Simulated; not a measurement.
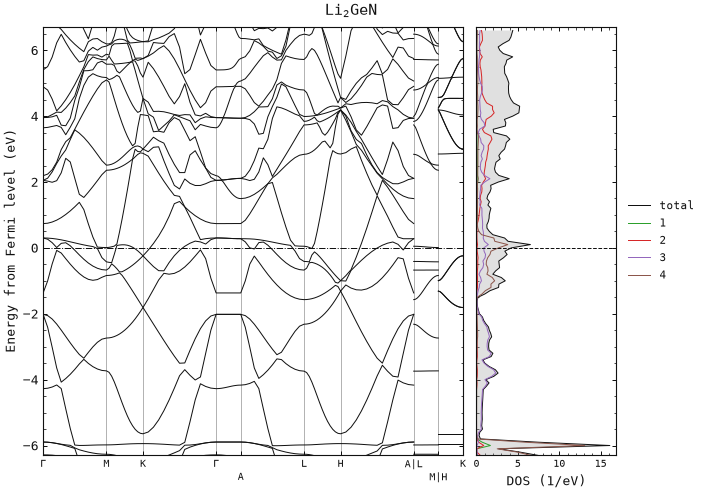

Band structure and density of states. Energies are counted from the Fermi level. The partial curves are projected on Löwdin-orthogonalised atomic shells; they sum to less than the total at higher energies, where shells without a projector contribute.

The material is Li2GeN, space group P6/mmm (No. 191), 8 atoms in the cell.

DFT PBE, scalar-relativistic, plane waves, PAW, no spin polarisation, 12×12×4 k mesh.

Assign each number in the legend. The candidates: Ge 4p, Li 2s, N 2p, N 2s.

Answer. 1 is N 2s; 2 is Li 2s; 3 is Ge 4p; 4 is N 2p.

Does this material conduct, going by its bands?

Answer. A metal: bands cross the Fermi level along this path.

The structure is an invented one, so it need not be a known or stable phase.

Cost: the PBE single point behind this (8 atoms in its input) took 3.7 min (wall time) on one thread of Intel Xeon at 2.5 GHz (Skylake/Cascade Lake), with a peak memory of 0.71 GiB. The host was shared with other jobs. The program was a development build.
